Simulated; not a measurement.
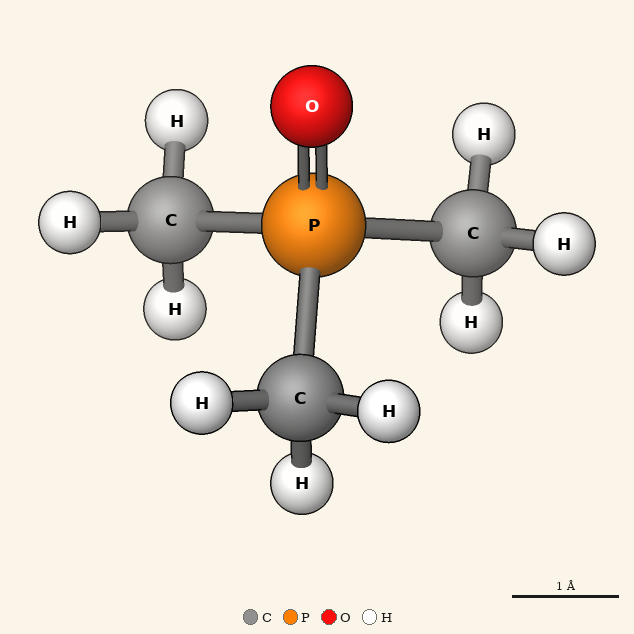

Starting geometry of the run.

The calculation was set up as follows.

```yaml
crystal:
  periodic: [false, false, false]
  atoms:
    - {symbol: C, position_ang: [-1.560186, 0.537903, 0.164438]}
    - {symbol: P, position_ang: [0.175805, 0.472417, -0.335207]}
    - {symbol: C, position_ang: [1.094996, 0.292275, 1.210828]}
    - {symbol: C, position_ang: [0.356821, -1.121392, -1.168630]}
    - {symbol: O, position_ang: [0.605444, 1.626970, -1.154434]}
    - {symbol: H, position_ang: [-1.726260, 1.450162, 0.740141]}
    - {symbol: H, position_ang: [-1.846665, -0.327282, 0.765603]}
    - {symbol: H, position_ang: [-2.182448, 0.578832, -0.731298]}
    - {symbol: H, position_ang: [0.971691, 1.201999, 1.801106]}
    - {symbol: H, position_ang: [2.154841, 0.174642, 0.978191]}
    - {symbol: H, position_ang: [0.754184, -0.566366, 1.792722]}
    - {symbol: H, position_ang: [0.032993, -1.952413, -0.538903]}
    - {symbol: H, position_ang: [1.405018, -1.259257, -1.439750]}
    - {symbol: H, position_ang: [-0.236226, -1.108503, -2.084797]}
basis:
  gaussian: {orbitals: "6-31G*"}
hamiltonian: {xc: {name: PBE}, dispersion: d3bj}
md: {timestep: 2 fs, n_steps: 50, ensemble: nve, temperature: 500, initial_velocities: maxwell_boltzmann, seed: 970}
```

It was started with:

```sh
dft run in.yaml --threads 4 --pin off --events-out ev --progress --plain --max-ram 10444MiB
```

What the program printed (its end):

```
mean field -14582.61559195 eV, -535.9012385522 hartree, gradient 2.3e-5 eV, S^2 0.000000; 1 other end points of the search recorded, 0 dependent functions left out
the calculation of the forces begins
reference -14582.61561609 eV, -535.9012394394 hartree; 25, 25 occupied and 72, 72 virtual orbitals, 1250 factors
md step    50: t =   100.00 fs  T =   310.2 K  F+E_penalty+E_count = -14582.94502715 eV  E_kin = 0.481090 eV  conserved = -14582.46393693 eV  (30 SCF iters, 3 dispersion substeps)
Total energy: -14582.94505129 eV, -535.9133459596 hartree
Atom 0 at    -1.555422     0.512294     0.206559 Å, force    -0.126886     2.923845    -0.164700 eV/Å
Atom 1 at     0.172153     0.477598    -0.347006 Å, force    -0.003382     0.644822    -0.399939 eV/Å
Atom 2 at     1.046300     0.265856     1.218306 Å, force    -0.362586    -1.558914     2.304468 eV/Å
Atom 3 at     0.402381    -1.113427    -1.161956 Å, force    -0.783863    -1.403337     0.062633 eV/Å
Atom 4 at     0.606030     1.661709    -1.205449 Å, force    -0.106670    -0.421014     0.427596 eV/Å
Atom 5 at    -1.558137     1.515693     0.831871 Å, force    -0.403706    -1.818905    -0.823833 eV/Å
Atom 6 at    -1.764328    -0.347333     0.809161 Å, force    -0.467606    -0.696118     0.683505 eV/Å
Atom 7 at    -2.281264     0.645700    -0.638480 Å, force     0.424499    -0.192675     0.515997 eV/Å
Atom 8 at     1.087508     1.180059     1.830225 Å, force     0.251051     0.229918    -0.317035 eV/Å
Atom 9 at     2.045215    -0.113565     0.977609 Å, force     0.408002     0.251084     0.120588 eV/Å
Atom 10 at     0.605664    -0.530219     1.990182 Å, force     0.452598     1.203980    -1.729730 eV/Å
Atom 11 at     0.109448    -2.022275    -0.532455 Å, force     0.189893     1.008036    -0.483111 eV/Å
Atom 12 at     1.458701    -1.248512    -1.444906 Å, force    -0.126705     0.097554    -0.313918 eV/Å
Atom 13 at    -0.292168    -1.073252    -2.038464 Å, force     0.655359    -0.268278     0.117478 eV/Å
Dipole moment:    -0.239788    -0.678699     0.492440 e Å
```

Self-consistency was reached.

Run time: the calculation behind this (14 atoms in its input) needed 59 s (wall time) on 4 threads of Arm Neoverse V1. The host was shared, so the time is rough. The program was a development build.
